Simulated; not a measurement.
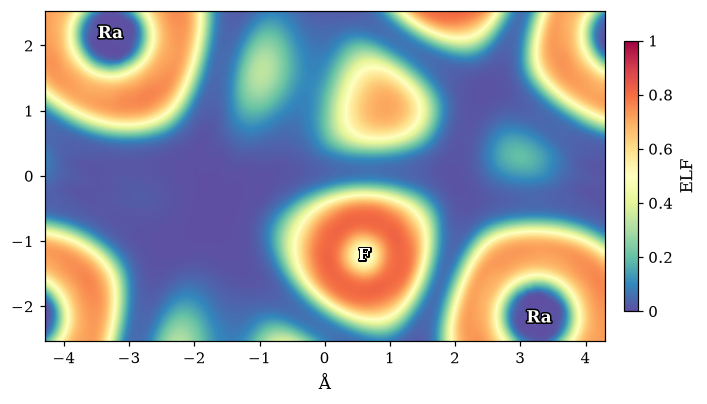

RaF$_{2}$. Electron localisation function on the (111) plane of the conventional cell.

Space group P-1; a generated structure, not necessarily the stable one; built by placing these elements on a known structure type; not relaxed (largest force 0.8 eV/Å).

These are results of DFT PBE, scalar-relativistic, plane waves, PAW, not measurements.

In a PAW calculation such maps are meaningful between the atoms, not at the nuclei.

Input

```
crystal:
  lattice:
    - [0.0, -3.2211402822, -3.2211402822]
    - [-3.2211402822, 0.0, -3.2211402822]
    - [3.2211402822, 3.2211402822, -6.4422805645]
  atoms:
    - { symbol: Ra, position: [0.4723986088, 0.5934939643, 0.5] }
    - { symbol: Ra, position: [0.0276013912, -0.0934939643, 0.0] }
    - { symbol: F, position: [0.1091197332, 0.1787910964, 0.625] }
    - { symbol: F, position: [0.6408802668, 0.5712089036, 0.125] }
    - { symbol: F, position: [0.3908802668, 0.3212089036, 0.875] }
    - { symbol: F, position: [0.8591197332, 0.9287910964, 0.375] }
basis:
  ecutwfc: 600
  ecutrho_ratio: 5
kpoints:
  mp_grid: { grid: [6, 6, 6] }
hamiltonian:
  xc: pbe
scf:
  occupations: { method: gaussian, width: 0.05 }
output:
  forces: true
  stress: true
  eigenvalues: true
  write_density: true
  write_potential: true
  elf: true
  volumetric_format: npy
```

Run with:

```sh
dft run input.yaml --threads 4 --pin off --max-ram 10240MiB --backend cpu --events-out ev --progress --plain --runs-dir out
```

Below, planes, directions and counts refer to the conventional cell (a = 4.56 Å, b = 4.56 Å, c = 7.89 Å, α = 73.22°, β = 73.22°, γ = 60.00°).

### What does the map show?

The section cuts through Ra and F sites.
Ra–F (2.85 Å): the ELF is about 0.20 at the midpoint and 0.05 at its lowest between the atoms (no localised pair shows between them).
The features right at Ra lie inside the PAW spheres, where the map follows smoothed inner orbitals and isn't to be read closely.

The PBE single point behind this (6 atoms in its input) took 13 s of wall time on 4 threads of Intel Xeon 6975P-C (Granite Rapids), with a peak memory of 1.3 GiB. The host was shared, so the time is rough. The program was a development build.
